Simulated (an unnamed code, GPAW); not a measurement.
# A 6-layer slab of Rh(111): converging a work function, part 2 of 3

Aim: the settings at which the work function of a 6-layer slab of Rh(111) stops moving.

GPAW 26.7.0 and the unnamed code; unnamed-code plane waves; slab in vacuum with a dipole correction, relaxation (the session's first sound run).

So far, upper work function (eV): step 2 (relaxation) 5.15.

## (3) The slab's potential

With the geometry fixed, the planar mean of the potential gives the vacuum level on each side.

This step: GPAW, PAW setups; slab in vacuum (GPAW 26.7.0).

The input, run.py:

```python
import json
import numpy as np
from ase import Atoms
from gpaw import GPAW, PW

slab = Atoms(
    ['Rh', 'Rh', 'Rh', 'Rh', 'Rh', 'Rh'],
    positions=[
        [1.34350, 0.77567, 9.00000],
        [2.68701, 1.55134, 11.19393],
        [0.00000, 0.00000, 13.38786],
        [1.34350, 0.77567, 15.62499],
        [2.68701, 1.55134, 17.83219],
        [-0.00000, -0.00000, 20.01384]],
    cell=[[2.68701, -0.0, 0.0], [1.3435, 2.32702, 0.0], [0.0, 0.0, 28.96966]],
    pbc=[True, True, False])

slab.calc = GPAW(mode=PW(400), xc='PBE', kpts={'size': (13, 13, 1), 'gamma': True},
                 occupations={'name': 'fermi-dirac', 'width': 0.1}, nbands='140%',
                 convergence={'density': 1e-05}, maxiter=200,
                 poissonsolver={'dipolelayer': 'xy'},
                 symmetry={'tolerance': 1e-3}, txt='slab.txt')
result = {}
energy = slab.get_potential_energy()
fermi = slab.calc.get_fermi_level()
v = slab.calc.get_electrostatic_potential().mean((0, 1)) - fermi
n = slab.calc.get_pseudo_density().mean((0, 1))
L = slab.cell[2, 2]
z = np.arange(len(v)) * L / len(v)
low, high = slab.positions[:, 2].min(), slab.positions[:, 2].max()
below, above = np.interp([low - 6.8, high + 6.8], z, v)
slopes = [np.interp(x, z, np.gradient(v, z)) for x in (low - 6.8, high + 6.8)]
eps = np.array([[slab.calc.get_eigenvalues(k, s) for k in range(len(slab.calc.get_ibz_k_points()))]
                for s in range(slab.calc.get_number_of_spins())]) - fermi
top, bottom = eps[eps < 0].max(), eps[eps > 0].min()
dipole = slab.get_dipole_moment()[2]
print(f'energy {energy:.4f} eV, Fermi level {fermi:.4f} eV, dipole {dipole:.5f} e A')
print(f'potential 6.8 A off the faces, from the Fermi level: lower {below:.4f} eV, upper {above:.4f} eV')
print(f'slope of the potential there: lower {slopes[0]:.5f}, upper {slopes[1]:.5f} eV/A')
print(f'nearest levels on the mesh: {top:.4f} and {bottom:.4f} eV')
print('magnetic moment', round(slab.get_magnetic_moment(), 3))
result.update(energy=energy, fermi=fermi, dipole=dipole, below=below, above=above, slopes=slopes, edges=[top, bottom],
              z=z.tolist(), v=v.tolist(), n=n.tolist(), positions=slab.positions.tolist(),
              forces=slab.get_forces(apply_constraint=False).tolist(), moments=slab.get_magnetic_moments().tolist())
json.dump(result, open('result.json', 'w'))
```

Started as:

```bash
OMP_NUM_THREADS=1 OPENBLAS_NUM_THREADS=1 python run.py
```

Output:

```text
energy -42.0968 eV, Fermi level 2.6033 eV, dipole -0.00032 e A
potential 6.8 A off the faces, from the Fermi level: lower 5.1208 eV, upper 5.1195 eV
slope of the potential there: lower -0.00001, upper -0.00020 eV/A
nearest levels on the mesh: -0.0024 and 0.0082 eV
magnetic moment 0.0
```

Numbers from this step:

* dipole along the normal: -3.15e-4 e·Å
* levels nearest the Fermi level on the mesh: -0.002367, 0.008158 eV from the Fermi level
* upper work function: 5.120 eV
* lower work function: 5.121 eV

The electrostatic potential energy of an electron (without an applied field's), less the Fermi level, planar mean oscillates, so the rows of the table below give means over windows of 2.2 Å about each position, cut where the curve ends. Its maxima inside the range that stand out by 2 % of the span (Å: eV): 10.1: -0.627, 12.3: -0.908, 14.5: -0.480, 16.7: -0.722, 18.9: -0.811. Its minima: 9.0: -25.8, 11.2: -26.1, 13.4: -26.1, 15.7: -26.0, 17.8: -26.2, 20.1: -25.6.

Electrostatic potential energy of an electron (without an applied field's), less the Fermi level, planar mean against z; means over each step:

```
z (Å)  electrostatic potential energy of an electron (without an applied field's), less the Fermi level, planar mean (eV)
 1.10                                                                                                                5.12
 3.30                                                                                                                5.12
 5.50                                                                                                                5.10
 7.70                                                                                                              -0.808
 9.90                                                                                                               -11.7
12.10                                                                                                               -11.9
14.30                                                                                                               -11.4
16.50                                                                                                               -11.7
18.70                                                                                                               -11.9
20.90                                                                                                               -6.34
23.10                                                                                                                5.06
25.30                                                                                                                5.12
27.50                                                                                                                5.12
```

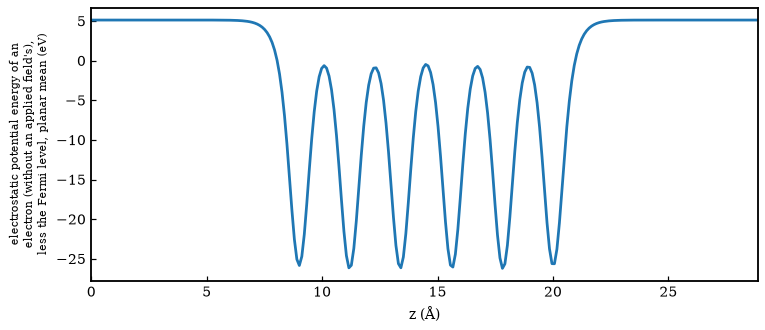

Electrostatic potential energy of an electron (without an applied field's), less the Fermi level, planar mean against z.

The pseudo valence density, planar mean oscillates, so the rows of the table below give means over windows of 2.15 Å about each position, cut where the curve ends. Its maxima inside the range that stand out by 2 % of the span (Å: e/Å³): 9.0: 2.59, 11.2: 2.59, 13.3: 2.50, 15.7: 2.58, 17.8: 2.60, 20.0: 2.55. Its minima: 10.1: 0.323, 12.2: 0.325, 14.6: 0.309, 16.7: 0.316, 18.9: 0.329.

Pseudo valence density, planar mean against z; means over each step:

```
z (Å)  pseudo valence density, planar mean (e/Å³)
 3.22                                           0
 5.37                                      5.1e-4
 7.52                                       0.190
 9.67                                        1.09
11.82                                        1.09
13.97                                        1.08
16.12                                        1.10
18.27                                        1.11
20.42                                        1.02
22.57                                     0.00866
24.72                                      3.0e-5
```

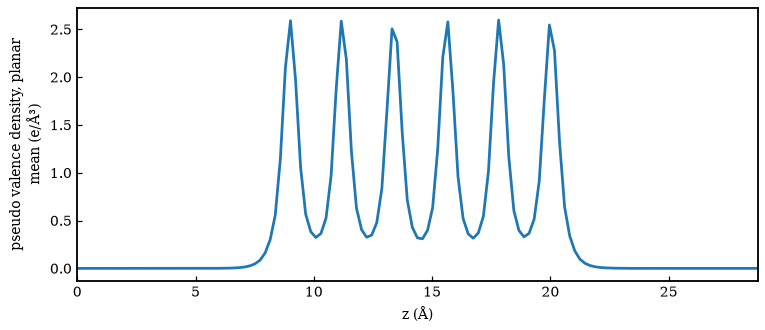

Pseudo valence density, planar mean against z.

Force by atom:

```
atom  x (eV/Å)  y (eV/Å)  z (eV/Å)   size
 Rh1     0.000     0.000    -0.007  0.007
 Rh2     0.000     0.000    -0.164  0.164
 Rh3     0.000     0.000     0.085  0.085
 Rh4     0.000     0.000     0.001  0.001
 Rh5     0.000     0.000    -0.006  0.006
 Rh6     0.000     0.000     0.090  0.090
```

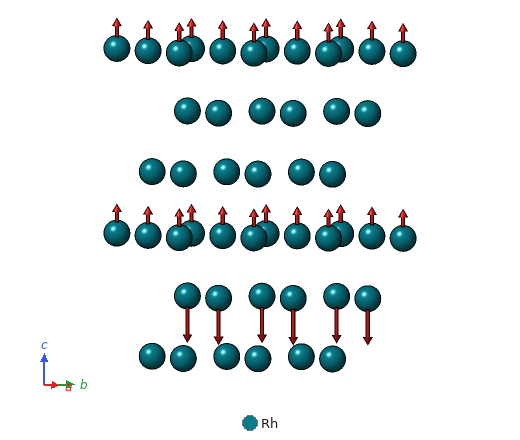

Force as arrows, the longest 0.164 eV/Å. 2×3×1 cells are drawn. Some periodic images of atoms are drawn too.

The potential is flat to 2.0e-4 eV/Å where it is read, so the vacuum is wide enough. The geometry is the other program's minimum; here the largest force on a free atom is 0.090 eV/Å.

## (4) Cutoff 200

The cutoff limits how sharply the smooth valence waves can vary, which tells mostly near the atoms.

run.py, as its differences from that of step 3:

```diff
@@ -17,3 +17,3 @@
 
-slab.calc = GPAW(mode=PW(400), xc='PBE', kpts={'size': (13, 13, 1), 'gamma': True},
+slab.calc = GPAW(mode=PW(200), xc='PBE', kpts={'size': (13, 13, 1), 'gamma': True},
                  occupations={'name': 'fermi-dirac', 'width': 0.1}, nbands='140%',
```

Output:

```text
energy -38.8804 eV, Fermi level 2.6297 eV, dipole 0.00002 e A
potential 6.8 A off the faces, from the Fermi level: lower 5.1561 eV, upper 5.1543 eV
slope of the potential there: lower -0.00012, upper 0.00076 eV/A
nearest levels on the mesh: -0.0078 and 0.0012 eV
magnetic moment 0.0
```

The run finished. A setting was moved off its sound value on purpose, so it serves as a test and not as the result.

The fault put into the input: a cutoff under that of the base run: the energy of the cell lies 3.2 eV from the base value (ecut = 200).

The two runs compared:

```
                quantity  this run  sound run  difference
upper work function (eV)    5.1543     5.1195      0.0348
lower work function (eV)    5.1561     5.1208      0.0353
```

The two runs differ clearly in the lower work function: 5.16 eV against 5.12 eV.

## (5) Cutoff 300

The cutoff limits how sharply the smooth valence waves can vary, which tells mostly near the atoms.

run.py, as its differences from that of step 4:

```diff
@@ -17,3 +17,3 @@
 
-slab.calc = GPAW(mode=PW(200), xc='PBE', kpts={'size': (13, 13, 1), 'gamma': True},
+slab.calc = GPAW(mode=PW(300), xc='PBE', kpts={'size': (13, 13, 1), 'gamma': True},
                  occupations={'name': 'fermi-dirac', 'width': 0.1}, nbands='140%',
```

Output:

```text
energy -40.6434 eV, Fermi level 2.6139 eV, dipole -0.00028 e A
potential 6.8 A off the faces, from the Fermi level: lower 5.1374 eV, upper 5.1366 eV
slope of the potential there: lower -0.00031, upper 0.00035 eV/A
nearest levels on the mesh: -0.0029 and 0.0221 eV
magnetic moment 0.0
```

The run finished. A setting was moved off its sound value on purpose, so it serves as a test and not as the result.

The fault put into the input: a cutoff under that of the base run: the energy of the cell lies 1.5 eV from the base value (ecut = 300).

The two runs compared:

```
                quantity  this run  sound run  difference
upper work function (eV)    5.1366     5.1195      0.0171
lower work function (eV)    5.1374     5.1208      0.0166
```

## (6) Cutoff 700: ecut = 700

The cutoff limits how sharply the smooth valence waves can vary, which tells mostly near the atoms.

run.py, as its differences from that of step 5:

```diff
@@ -17,3 +17,3 @@
 
-slab.calc = GPAW(mode=PW(300), xc='PBE', kpts={'size': (13, 13, 1), 'gamma': True},
+slab.calc = GPAW(mode=PW(700), xc='PBE', kpts={'size': (13, 13, 1), 'gamma': True},
                  occupations={'name': 'fermi-dirac', 'width': 0.1}, nbands='140%',
```

Output:

```text
energy -42.3199 eV, Fermi level 2.6009 eV, dipole -0.00029 e A
potential 6.8 A off the faces, from the Fermi level: lower 5.1192 eV, upper 5.1184 eV
slope of the potential there: lower 0.00015, upper -0.00015 eV/A
nearest levels on the mesh: -0.0024 and 0.0093 eV
magnetic moment 0.0
```

This step gave:

```yaml
dipole_along_the_normal: -2.94e-4 e·Å
levels_nearest_the_fermi_level_on_the_mesh: -0.002444, 0.009298 eV from the Fermi level
upper_work_function: 5.118 eV
lower_work_function: 5.119 eV
```

The electrostatic potential energy of an electron (without an applied field's), less the Fermi level, planar mean oscillates, so the rows of the table below give means over windows of 2.21 Å about each position, cut where the curve ends. Its maxima inside the range that stand out by 2 % of the span (Å: eV): 10.1: -0.649, 12.2: -0.943, 14.5: -0.477, 16.7: -0.719, 18.9: -0.754. Its minima: 9.0: -25.8, 11.2: -26.2, 13.4: -26.1, 15.7: -25.8, 17.9: -26.2, 20.0: -25.8.

Electrostatic potential energy of an electron (without an applied field's), less the Fermi level, planar mean against z; means over each step:

```
z (Å)  electrostatic potential energy of an electron (without an applied field's), less the Fermi level, planar mean (eV)
 1.10                                                                                                                5.12
 3.31                                                                                                                5.12
 5.53                                                                                                                5.10
 7.73                                                                                                               -1.30
 9.95                                                                                                               -11.7
12.16                                                                                                               -12.0
14.37                                                                                                               -11.4
16.57                                                                                                               -11.8
18.79                                                                                                               -12.0
21.00                                                                                                               -5.14
23.21                                                                                                                5.08
25.41                                                                                                                5.12
27.62                                                                                                                5.12
```

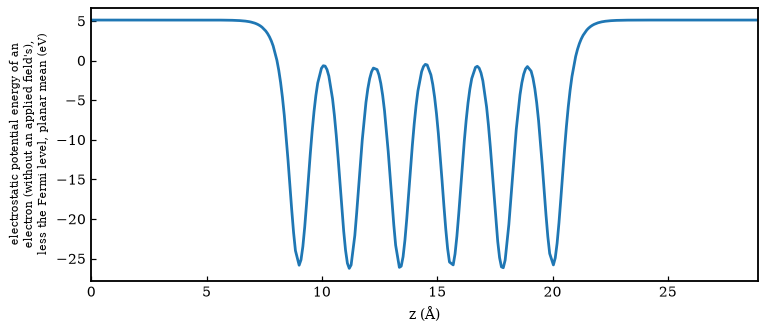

Electrostatic potential energy of an electron (without an applied field's), less the Fermi level, planar mean, plotted against z.

The pseudo valence density, planar mean oscillates, so the rows of the table below give means over windows of 2.25 Å about each position, cut where the curve ends. Its maxima inside the range that stand out by 2 % of the span (Å: e/Å³): 9.0: 2.59, 11.3: 2.53, 13.4: 2.59, 15.6: 2.60, 17.9: 2.59, 20.0: 2.55. Its minima: 10.1: 0.324, 12.2: 0.325, 14.5: 0.302, 16.7: 0.316, 19.0: 0.335.

Table of pseudo valence density, planar mean by z; means over each step:

```
z (Å)  pseudo valence density, planar mean (e/Å³)
 3.38                                      2.8e-6
 5.62                                     0.00106
 7.88                                       0.533
10.12                                        1.13
12.38                                        1.13
14.62                                        1.08
16.88                                        1.11
19.12                                        1.13
21.38                                       0.293
23.62                                      5.8e-4
25.88                                           0
```

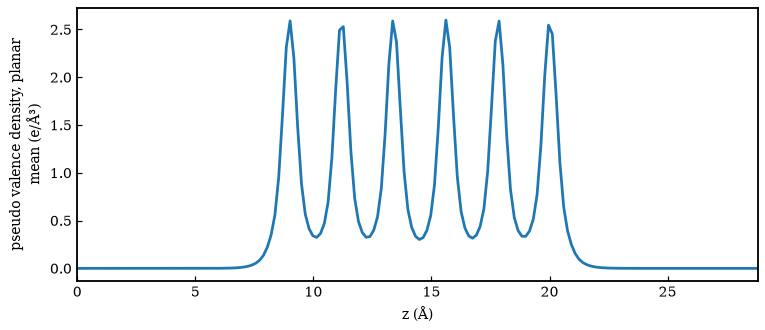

Pseudo valence density, planar mean, plotted against z.

Force by atom:

```
atom  x (eV/Å)  y (eV/Å)  z (eV/Å)   size
 Rh1     0.000     0.000     0.000  0.000
 Rh2     0.000     0.000    -0.161  0.161
 Rh3     0.000     0.000     0.082  0.082
 Rh4     0.000     0.000     0.004  0.004
 Rh5     0.000     0.000    -0.007  0.007
 Rh6     0.000     0.000     0.083  0.083
```

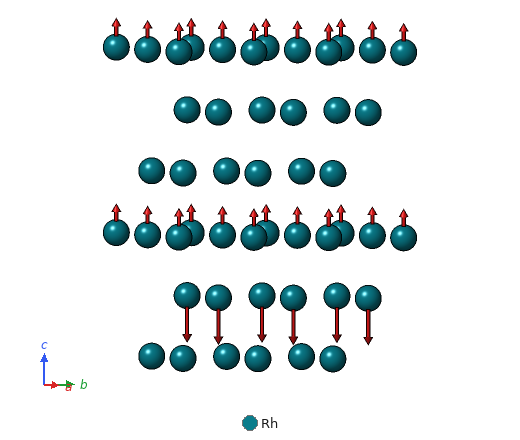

Force as arrows, the longest 0.161 eV/Å. 2×3×1 cells are drawn. Some periodic images of atoms are drawn too.

The upper face's work function is 5.118 eV, against 5.120 eV in the first plane-wave PBE run at this geometry.

## (7) K mesh 4×4

The mesh in the plane samples the bands: a metal's Fermi level needs it dense, and band edges must lie on it.

run.py, as its differences from that of step 6:

```diff
@@ -17,3 +17,3 @@
 
-slab.calc = GPAW(mode=PW(700), xc='PBE', kpts={'size': (13, 13, 1), 'gamma': True},
+slab.calc = GPAW(mode=PW(400), xc='PBE', kpts={'size': (4, 4, 1), 'gamma': True},
                  occupations={'name': 'fermi-dirac', 'width': 0.1}, nbands='140%',
```

Output:

```text
energy -43.4603 eV, Fermi level 2.5933 eV, dipole -0.00028 e A
potential 6.8 A off the faces, from the Fermi level: lower 5.0687 eV, upper 5.0660 eV
slope of the potential there: lower -0.00006, upper -0.00008 eV/A
nearest levels on the mesh: -0.1284 and 0.0933 eV
magnetic moment 0.0
```

The run finished with changed settings (kpts = [4, 4]); it serves as a test.

Side by side:

```
                quantity  this run  sound run  difference
upper work function (eV)    5.0660     5.1195     -0.0535
lower work function (eV)    5.0687     5.1208     -0.0521
```

The two runs differ clearly in the upper work function: 5.07 eV against 5.12 eV.

## (8) K mesh 8×8

The mesh in the plane samples the bands: a metal's Fermi level needs it dense, and band edges must lie on it.

run.py, as its differences from that of step 7:

```diff
@@ -17,3 +17,3 @@
 
-slab.calc = GPAW(mode=PW(400), xc='PBE', kpts={'size': (4, 4, 1), 'gamma': True},
+slab.calc = GPAW(mode=PW(400), xc='PBE', kpts={'size': (8, 8, 1), 'gamma': True},
                  occupations={'name': 'fermi-dirac', 'width': 0.1}, nbands='140%',
```

Output:

```text
energy -42.0490 eV, Fermi level 2.5985 eV, dipole -0.00031 e A
potential 6.8 A off the faces, from the Fermi level: lower 5.1450 eV, upper 5.1432 eV
slope of the potential there: lower -0.00007, upper -0.00010 eV/A
nearest levels on the mesh: -0.0070 and 0.0170 eV
magnetic moment 0.0
```

The run finished with changed settings (kpts = [8, 8]); it serves as a test.

The two runs compared:

```
                quantity  this run  sound run  difference
upper work function (eV)    5.1432     5.1195      0.0237
lower work function (eV)    5.1450     5.1208      0.0242
```

## (9) K mesh 20×20: kpts = [20, 20]

The mesh in the plane samples the bands: a metal's Fermi level needs it dense, and band edges must lie on it.

run.py, as its differences from that of step 8:

```diff
@@ -17,3 +17,3 @@
 
-slab.calc = GPAW(mode=PW(400), xc='PBE', kpts={'size': (8, 8, 1), 'gamma': True},
+slab.calc = GPAW(mode=PW(400), xc='PBE', kpts={'size': (20, 20, 1), 'gamma': True},
                  occupations={'name': 'fermi-dirac', 'width': 0.1}, nbands='140%',
```

Output:

```text
energy -42.1059 eV, Fermi level 2.6014 eV, dipole -0.00033 e A
potential 6.8 A off the faces, from the Fermi level: lower 5.1269 eV, upper 5.1260 eV
slope of the potential there: lower -0.00004, upper -0.00011 eV/A
nearest levels on the mesh: -0.0132 and 0.0134 eV
magnetic moment 0.0
```

Numbers from this step:

- dipole along the normal: -3.34e-4 e·Å
- levels nearest the Fermi level on the mesh: -0.01325, 0.01344 eV from the Fermi level
- upper work function: 5.126 eV
- lower work function: 5.127 eV

The upper face's work function is 5.126 eV, against 5.120 eV in the first plane-wave PBE run at this geometry.

## (10) Scheme Fermi-Dirac, smearing 0.3

Smearing changes the occupations near the Fermi level, and with them the level itself. Smearing helps the SCF of a metal converge, but it blurs occupations at band edges near the Fermi level.

run.py, as its differences from that of step 9:

```diff
@@ -17,4 +17,4 @@
 
-slab.calc = GPAW(mode=PW(400), xc='PBE', kpts={'size': (20, 20, 1), 'gamma': True},
-                 occupations={'name': 'fermi-dirac', 'width': 0.1}, nbands='140%',
+slab.calc = GPAW(mode=PW(400), xc='PBE', kpts={'size': (13, 13, 1), 'gamma': True},
+                 occupations={'name': 'fermi-dirac', 'width': 0.3}, nbands='140%',
                  convergence={'density': 1e-05}, maxiter=200,
```

Output:

```text
energy -42.1514 eV, Fermi level 2.6114 eV, dipole -0.00026 e A
potential 6.8 A off the faces, from the Fermi level: lower 5.1122 eV, upper 5.1091 eV
slope of the potential there: lower -0.00002, upper -0.00016 eV/A
nearest levels on the mesh: -0.0092 and 0.0007 eV
magnetic moment 0.0
```

Numbers from this step:

```yaml
dipole_along_the_normal: -2.58e-4 e·Å
levels_nearest_the_fermi_level_on_the_mesh: -0.009221, 6.73e-4 eV from the Fermi level
upper_work_function: 5.109 eV
lower_work_function: 5.112 eV
```

The upper face's work function is 5.109 eV, against 5.120 eV in the first plane-wave PBE run at this geometry.

(Part 2 of 3 ends here.)

[Logs are printed without paths, hosts, clocks, repeated set-up lines and the standing remarks that a program may print on its own settings, such as how far it seeks lower states.]

[Hosts, paths, dates, database ids (printed as entryN), source tags and the programs' standing remarks are cut or masked in the printed files.]
